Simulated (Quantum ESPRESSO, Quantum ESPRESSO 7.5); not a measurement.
# 1T-BiTeI, 1 layer: a series in the field along the normal

Wanted: a table for 1T-BiTeI, 1 layer against the field along the normal, and what can be fitted to it.

Method: plane-wave DFT, PBE, GBRV ultrasoft pseudopotentials (geometry by pw.x at PBE-D3(BJ), GBRV ultrasoft), in Quantum ESPRESSO 7.5.

### Step 1. The structure

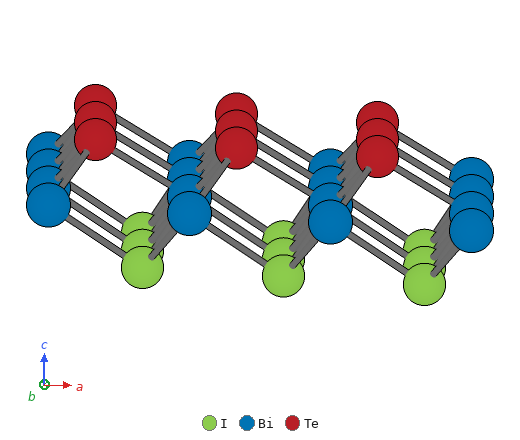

The starting structure, seen nearly edge on (iodine green, bismuth blue, tellurium red). 3×3×1 cells are drawn. Some periodic images of atoms are drawn too.

The cell holds 3 atoms: 1 I, 1 Bi and 1 Te. Its edges and angles: a = 4.377 Å, b = 4.377 Å, c = 20.226 Å, α = 90.0°, β = 90.0°, γ = 120.0°. It derives from BiTeI. Vacuum lies along c.

Set-up: Cell and atoms are relaxed without a field with a D3(BJ) correction and then held. Sawtooth field with dipole correction, 17 Å of vacuum in the starting cell, Fermi-Dirac smearing of 0.002 Ry; bands along a path at each field.

Members -0.05, 0.1, -0.1, 0.2, -0.2, 0.3 and -0.3 took the same steps and show in the table alone.

This sheet is a model structure: its symmetry is held, and its stability is not tested here.

### Step 2. Relaxing cell and ions of the reference

What the set-up leaves free in this member is relaxed.

Contents of ref.relax.in:

```
&control
  prefix = 'ref.relax'
  outdir = './out'
  pseudo_dir = './pseudo'
  nstep = 80
  forc_conv_thr = 0.0004
  calculation = 'vc-relax'
  etot_conv_thr = 1e-06
/
&system
  ibrav = 0
  nat = 3
  ntyp = 3
  ecutwfc = 50
  ecutrho = 250
  vdw_corr = 'grimme-d3'
  dftd3_version = 4
  occupations = 'smearing'
  smearing = 'fd'
  degauss = 0.004
/
&electrons
  conv_thr = 1e-09
  mixing_beta = 0.4
  electron_maxstep = 120
  mixing_mode = 'plain'
/
&ions
/
&cell
  cell_dofree = '2Dxy'
  press_conv_thr = 0.3
/
ATOMIC_SPECIES
  I   126.9045  i_pbe_v1.uspp.F.UPF
  Bi  208.9804  bi_pbe_v1.uspp.F.UPF
  Te  127.6000  te_pbe_v1.uspp.F.UPF
CELL_PARAMETERS angstrom
  4.37725000000000 0.00000000000000 0.00000000000000
  -2.18862500000000 3.79080969871543 0.00000000000000
  0.00000000000000 0.00000000000000 20.22564813856289
ATOMIC_POSITIONS crystal
  I   0.666666666700 0.333333333300 0.420258472894
  Bi  0.000000000000 0.000000000000 0.503571628694
  Te  0.333333333300 0.666666666700 0.579741527106
K_POINTS automatic
  6 6 1 0 0 0
```

Started as:

```console
$ OMP_NUM_THREADS=1 mpirun -n 4 pw.x -nk 2 -in ref.relax.in > ref.relax.out
```

What it wrote:

```text
Program PWSCF v.7.5 starts
[citation notice left out]

     Parallel version (MPI & OpenMP), running on       4 processor cores
     Number of MPI processes:                 4
     Threads/MPI process:                     1

     MPI processes distributed on     1 nodes
[...]
Current dimensions of program PWSCF are:
     Max number of different atomic species (ntypx) = 10
     Max number of k-points (npk) =  40000
     Max angular momentum in pseudopotentials (lmaxx) =  4
     Message from routine setup:
     using ibrav=0 with symmetry is DISCOURAGED, use correct ibrav instead

     K-points division:     npool     =       2
     R & G space division:  proc/nbgrp/npool/nimage =       2
     Subspace diagonalization in iterative solution of the eigenvalue problem:
     a serial algorithm will be used

     Parallelization info
     --------------------
     sticks:   dense  smooth     PW     G-vecs:    dense   smooth      PW
     Min         582     477    132                75519    54129    8278
     Max         583     478    133                75526    54134    8279
     Sum        1165     955    265               151045   108263   16557

     Using Slab Decomposition

     bravais-lattice index     =            0
     lattice parameter (alat)  =       8.2718  a.u.
     unit-cell volume          =    2264.8132 (a.u.)^3
     number of atoms/cell      =            3
     number of atomic types    =            3
     number of electrons       =        28.00
     number of Kohn-Sham states=           18
     kinetic-energy cutoff     =      50.0000  Ry
     charge density cutoff     =     250.0000  Ry
     scf convergence threshold =      1.0E-09
     mixing beta               =       0.4000
     number of iterations used =            8  plain     mixing
     energy convergence thresh.=      1.0E-06
     force convergence thresh. =      4.0E-04
     press convergence thresh. =      3.0E-01
     Exchange-correlation= SLA  PW   PBE  PBE
                           (   1   4   3   4   0   0   0)
     nstep                     =           80

     celldm(1)=   8.271804  celldm(2)=   0.000000  celldm(3)=   0.000000
     celldm(4)=   0.000000  celldm(5)=   0.000000  celldm(6)=   0.000000

     crystal axes: (cart. coord. in units of alat)
               a(1) = (   1.000000   0.000000   0.000000 )
               a(2) = (  -0.500000   0.866025   0.000000 )
               a(3) = (   0.000000   0.000000   4.620629 )

     reciprocal axes: (cart. coord. in units 2 pi/alat)
               b(1) = (  1.000000  0.577350 -0.000000 )
               b(2) = (  0.000000  1.154701  0.000000 )
               b(3) = (  0.000000 -0.000000  0.216421 )

     PseudoPot. # 1 for I  read from file:
     ./pseudo/i_pbe_v1.uspp.F.UPF
     Pseudo is Ultrasoft + core correction, Zval =  7.0
     Generated by new atomic code, or converted to UPF format
     Using radial grid of  893 points,  6 beta functions with:
                l(1) =   0
                l(2) =   0
                l(3) =   1
                l(4) =   1
                l(5) =   2
                l(6) =   2
     Q(r) pseudized with  8 coefficients,  rinner =    1.500   1.500   1.500
                                                       1.500   1.500

     PseudoPot. # 2 for Bi read from file:
     ./pseudo/bi_pbe_v1.uspp.F.UPF
     Pseudo is Ultrasoft + core correction, Zval = 15.0
     Generated by new atomic code, or converted to UPF format
     Using radial grid of  899 points,  6 beta functions with:
                l(1) =   0
                l(2) =   0
                l(3) =   1
                l(4) =   1
                l(5) =   2
                l(6) =   2
     Q(r) pseudized with  6 coefficients,  rinner =    1.000   1.000   1.000
                                                       1.000   1.000

     PseudoPot. # 3 for Te read from file:
     ./pseudo/te_pbe_v1.uspp.F.UPF
     Pseudo is Ultrasoft + core correction, Zval =  6.0
     Generated by new atomic code, or converted to UPF format
     Using radial grid of  891 points,  5 beta functions with:
                l(1) =   0
                l(2) =   0
                l(3) =   1
                l(4) =   1
                l(5) =   2
     Q(r) pseudized with  6 coefficients,  rinner =    1.800   1.800   1.800
                                                       1.800   1.800

     atomic species   valence    mass     pseudopotential
     I                 7.00   126.90450     I ( 1.00)
     Bi               15.00   208.98040     Bi( 1.00)
     Te                6.00   127.60000     Te( 1.00)

      6 Sym. Ops. (no inversion) found

   Cartesian axes

     site n.     atom                  positions (alat units)
         1        I      tau(   1) = (   0.5000000   0.2886751   1.9418585  )
         2        Bi     tau(   2) = (   0.0000000   0.0000000   2.3268177  )
         3        Te     tau(   3) = (  -0.0000000   0.5773503   2.6787705  )

     --------------------------------------------
     DFT-D3 Dispersion Correction (3-body terms):
     --------------------------------------------
       Reference C6 values for interpolation:

         atom   Coordination number   C6
         Te         0.000           851.07
         Te         0.981           850.20
         Te         1.964           837.16
         I          0.000           703.93
         I          0.997           717.00
         Bi         0.000          1235.06
         Bi         0.982          1188.09
         Bi         1.966          1132.10
         Bi         2.950          1067.76

       Values used:

         atom   Coordination number  R0_AB[au]  C6      C8
         I          3.292            3.532    717.00  65856.01
         Bi         6.035            3.890   1067.76 147315.96
         Te         3.117            3.676    837.16  84978.06

         Molecular C6 ( Ry / a.u.^6 ) =      7805.74

     number of k points=     7  Fermi-Dirac smearing, width (Ry)=  0.0040
                       cart. coord. in units 2pi/alat
        k(    1) = (   0.0000000   0.0000000   0.0000000), wk =   0.0555556
        k(    2) = (   0.0000000   0.1924501   0.0000000), wk =   0.3333333
        k(    3) = (   0.0000000   0.3849002   0.0000000), wk =   0.3333333
        k(    4) = (   0.0000000  -0.5773503   0.0000000), wk =   0.1666667
        k(    5) = (   0.1666667   0.2886751   0.0000000), wk =   0.3333333
        k(    6) = (   0.1666667   0.4811252   0.0000000), wk =   0.6666667
        k(    7) = (   0.3333333   0.5773503   0.0000000), wk =   0.1111111

[...]
0.00000000   0.00006592   0.00000000            0.00        9.70        0.00
   0.00000000   0.00000000   0.00011505            0.00        0.00       16.92

     Energy error            =      8.1E-03 Ry
     Gradient error          =      4.7E-02 Ry/Bohr
     Cell gradient error     =      9.7E+00 kbar

     number of scf cycles    =   3
     number of bfgs steps    =   2

     enthalpy           old  =    -277.5403737499 Ry
     enthalpy           new  =    -277.5484462431 Ry

     CASE: enthalpy          _new < enthalpy          _old

     new trust radius        =       0.1203072395 bohr
     new conv_thr            =       0.0000000010 Ry

     new unit-cell volume =   2313.38535 a.u.^3 (   342.80834 Ang^3 )
     density =      2.24509 g/cm^3

CELL_PARAMETERS (angstrom)
   4.423939204   0.000000000   0.000000000
  -2.211969602   3.831243736   0.000000000
   0.000000000   0.000000000  20.225648139

ATOMIC_POSITIONS (crystal)
I                0.6666666667        0.3333333333        0.4131046568
Bi               0.0000000000        0.0000000000        0.5054936880
Te               0.3333333333        0.6666666667        0.5849732838

[...]
NEW-OLD atomic charge density approx. for the potential
     New effective cutoffs (rho, wfc):  249.81   49.99

     Check: negative core charge=   -0.000001

     negative rho (up, down):  4.479E-02 0.000E+00

     total cpu time spent up to now is       48.9 secs

     per-process dynamical memory:    83.2 Mb

[...]
!    total energy              =    -277.55683889 Ry
[...]
Total force =     0.037927     Total SCF correction =     0.000047
[...]
number of bfgs steps    =   3
[...]
new trust radius        =       0.1804608593 bohr
[...]
!    total energy              =    -277.56229379 Ry
[...]
Total force =     0.009183     Total SCF correction =     0.000082
[...]
number of bfgs steps    =   4
[...]
new trust radius        =       0.0414528451 bohr
[...]
!    total energy              =    -277.56257323 Ry
[...]
Total force =     0.003609     Total SCF correction =     0.000015
[...]
number of bfgs steps    =   5
[...]
new trust radius        =       0.0190982172 bohr
[...]
!    total energy              =    -277.56269716 Ry
[...]
Total force =     0.001609     Total SCF correction =     0.000015
[...]
number of bfgs steps    =   6
[...]
new trust radius        =       0.0210080389 bohr
[...]
!    total energy              =    -277.56289048 Ry
[...]
Total force =     0.000914     Total SCF correction =     0.000008
[...]
number of bfgs steps    =   7
[...]
new trust radius        =       0.0315120583 bohr
[...]
!    total energy              =    -277.56323933 Ry
[...]
Total force =     0.002728     Total SCF correction =     0.000002
[...]
number of bfgs steps    =   8
[...]
new trust radius        =       0.0472680875 bohr
[...]
!    total energy              =    -277.56365488 Ry
[...]
Total force =     0.004275     Total SCF correction =     0.000007
[...]
number of bfgs steps    =   9
[...]
new trust radius        =       0.0709021312 bohr
[...]
!    total energy              =    -277.56409547 Ry
[...]
Total force =     0.004869     Total SCF correction =     0.000004
[...]
number of bfgs steps    =  10
[...]
new trust radius        =       0.0721380047 bohr
[...]
!    total energy              =    -277.56432795 Ry
[...]
Total force =     0.003244     Total SCF correction =     0.000010
[...]
number of bfgs steps    =  11
[...]
new trust radius        =       0.0107049687 bohr
[...]
!    total energy              =    -277.56436691 Ry
[...]
Total force =     0.001468     Total SCF correction =     0.000002
[...]
number of bfgs steps    =  12
[...]
new trust radius        =       0.0123242740 bohr
[...]
!    total energy              =    -277.56437806 Ry
[...]
Total force =     0.000244     Total SCF correction =     0.000005
[...]
number of bfgs steps    =  13
[...]
new trust radius        =       0.0014322247 bohr
[...]
Self-consistent Calculation

     iteration #  1     ecut=    50.00 Ry     beta= 0.40
     Davidson diagonalization with overlap
     ethr =  1.00E-06,  avg # of iterations =  2.0

     Threshold (ethr) on eigenvalues was too large:
     Diagonalizing with lowered threshold

     Davidson diagonalization with overlap
     ethr =  2.17E-10,  avg # of iterations =  5.3

     negative rho (up, down):  3.967E-02 0.000E+00

     total cpu time spent up to now is      241.0 secs

     total energy              =    -277.56437816 Ry
     estimated scf accuracy    <       0.00000002 Ry

[...]
iteration #  6     ecut=    50.00 Ry     beta= 0.40
[...]
negative rho (up, down):  3.967E-02 0.000E+00

[...]
End of self-consistent calculation

          k = 0.0000 0.0000 0.0000 ( 13611 PWs)   bands (ev):

   -24.4692 -24.4692 -24.4625 -24.4571 -24.4571 -14.5911 -13.2095 -10.0181
    -3.7316  -2.9423  -2.9423  -2.3974  -2.3043  -2.3043  -0.3065   0.3583
     0.3583   2.9862

          k = 0.0000 0.1941 0.0000 ( 13522 PWs)   bands (ev):

   -24.4708 -24.4656 -24.4605 -24.4590 -24.4574 -14.3939 -13.0945 -10.2100
    -4.2973  -3.6656  -3.3634  -3.0562  -2.3631  -1.9738   0.0829   0.7263
     0.9191   3.3220

          k = 0.0000 0.3882 0.0000 ( 13528 PWs)   bands (ev):

   -24.4754 -24.4632 -24.4609 -24.4553 -24.4547 -13.9006 -12.8134 -10.8030
    -5.3491  -4.3332  -3.9378  -3.0967  -2.6335  -2.5622   0.3741   1.1436
     1.3450   3.1904

          k =-0.0000-0.5822 0.0000 ( 13518 PWs)   bands (ev):

   -24.4780 -24.4647 -24.4607 -24.4521 -24.4520 -13.5699 -12.5870 -11.2973
    -5.7570  -4.4773  -4.1643  -3.3426  -2.7471  -2.6641   0.3760   1.2354
     1.2596   2.9024

          k = 0.1681 0.2911 0.0000 ( 13529 PWs)   bands (ev):

   -24.4722 -24.4635 -24.4613 -24.4586 -24.4547 -14.0437 -12.8909 -10.6149
    -4.8528  -4.6492  -3.7411  -3.1019  -2.8271  -2.0665   0.5280   1.0186
     1.3188   3.6050

          k = 0.1681 0.4852 0.0000 ( 13516 PWs)   bands (ev):

   -24.4744 -24.4631 -24.4624 -24.4557 -24.4520 -13.5955 -12.5534 -11.2860
    -5.5122  -4.8734  -4.3638  -3.2974  -2.9068  -2.4111   0.7966   1.1661
     1.4426   3.5596

[...]
the Fermi energy is    -1.0869 ev

!    total energy              =    -277.56437817 Ry
     estimated scf accuracy    <          3.5E-12 Ry
     smearing contrib. (-TS)   =      -0.00000000 Ry
     internal energy E=F+TS    =    -277.56437817 Ry

     The total energy is F=E-TS. E is the sum of the following terms:
     one-electron contribution =    -677.38173120 Ry
     hartree contribution      =     344.60356931 Ry
     xc contribution           =    -127.41456473 Ry
     ewald contribution        =     182.68833965 Ry
     DFT-D3 Dispersion         =      -0.05999120 Ry

     convergence has been achieved in   6 iterations

     negative rho (up, down):  3.967E-02 0.000E+00

     Forc
```

The job ended after 4.6 min (4 MPI ranks of AMD EPYC 7B13 (Zen 3), shared host; peak memory 0.9 GiB).

Relaxation path:

```csv
step,energy less that of the first step (eV),largest force (eV/Å),volume (Å³)
1,0.0000,1.8747,335.61
2,-0.1262,1.5455,337.70
3,-0.2360,1.2112,339.84
4,-0.3502,0.7604,342.81
5,-0.4244,0.1789,346.74
6,-0.4282,0.0662,347.14
7,-0.4299,0.0327,346.78
8,-0.4325,0.0183,345.80
9,-0.4373,0.0573,343.54
10,-0.4429,0.0894,340.18
11,-0.4489,0.1016,335.16
12,-0.4521,0.0679,330.10
13,-0.4526,0.0308,329.58
14,-0.4528,0.0051,329.89
15,-0.4528,0.0033,329.99
16,-0.4528,0.0038,329.99
```

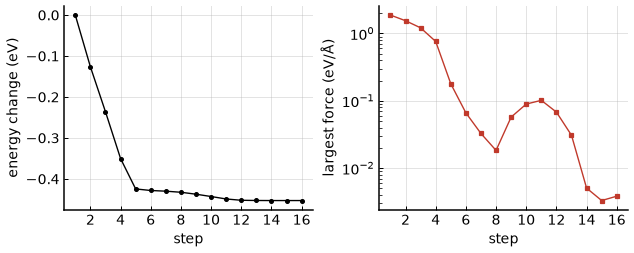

Energy and largest force along the relaxation.

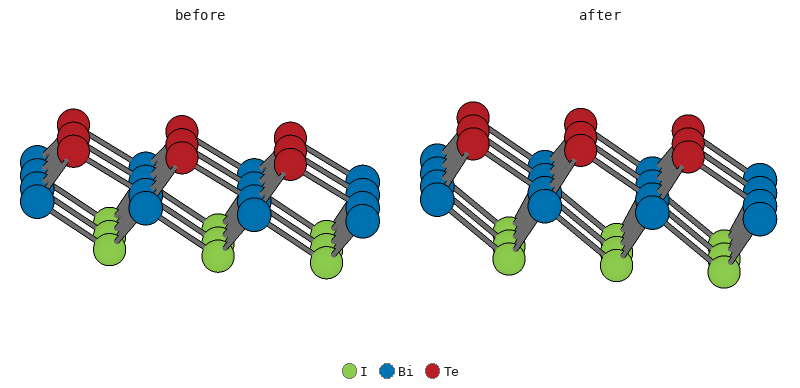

The structure before and after the relaxation, drawn at the same scale.

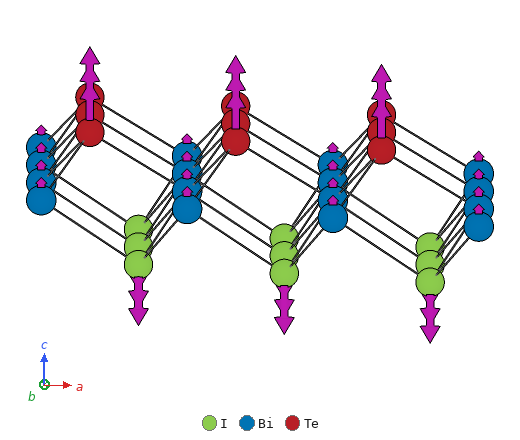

Displacements in the relaxation, exaggerated, measured against the changing cell; the longest in the cell stands for 0.33 Å. 3×3×1 cells are drawn. Some periodic images of atoms are drawn too.

```csv
cell as run,before,after,change
a (Å),4.377,4.340,-0.8 %
b (Å),4.377,4.340,-0.8 %
```

The atoms that moved most (Å, along periodic axes as changes of fractional coordinates times the final cell, across vacuum about the mean position):

```csv
atom,dx,dy,dz,length
I1,0.000,0.000,-0.331,0.331
Te3,0.000,0.000,0.261,0.261
Bi2,0.000,0.000,0.070,0.070
```

The relaxed structure:

```
I Bi Te
1.0
     4.34045    0.00000    0.00000
    -2.17023    3.75894    0.00000
     0.00000    0.00000   20.22565
I Bi Te
1 1 1
Direct
  0.66667 0.33333 0.40390
  0.00000 0.00000 0.50703
  0.33333 0.66667 0.59265
```

 The last row is no step: it is a fresh SCF in the final cell with a new plane-wave basis, +0 meV from the row before.

Numbers from this step:

- free energy: -3776.4557 eV
- Fermi energy: -1.087 eV

[end of part 1 of 4]

[Logs are printed without paths, hosts, clocks, repeated set-up lines and the standing remarks that a program may print on its own settings, such as how far it seeks lower states.]

[Hosts, paths, dates, database ids (printed as entryN), source tags and the programs' standing remarks are cut or masked in the printed files.]

[Maps of the electrostatic potential energy from the unnamed code leave out the sawtooth potential of an applied field or a dipole correction, so their vacuum need not be flat; planar profiles and work functions include it.]
